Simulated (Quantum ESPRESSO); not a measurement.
# Band gap under strain: honeycomb CdS monolayer

Runs of a honeycomb CdS monolayer, by PBE in Quantum ESPRESSO; each point is a run of its own.

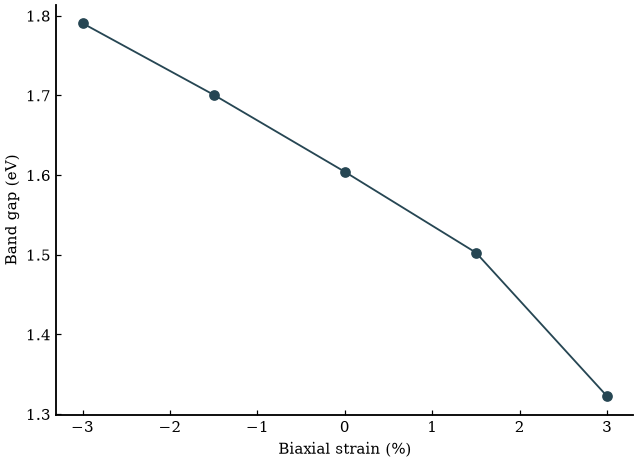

The gap is 1.60 eV in the starting cell, from which the strain counts, 1.79 eV at −3 % and 1.32 eV at +3 %. The gaps are taken between the mesh's k-points, so a finer mesh can make them a little smaller.

| Biaxial strain (%) | Band gap (eV) |
| --- | --- |
| −3 | 1.79 |
| −1.5 | 1.70 |
| 0 | 1.60 |
| 1.5 | 1.50 |
| 3 | 1.32 |

Values given without a source come from calculations.

Measured cost: 2.9 min on 2 MPI ranks of Intel Xeon Platinum 8488C (Sapphire Rapids), shared host (Quantum ESPRESSO, whole script of 5 runs, PBE, CdS, k-mesh 12×12×1, cutoff 40 Ry).

[This study's Quantum ESPRESSO runs used version 7.5.]
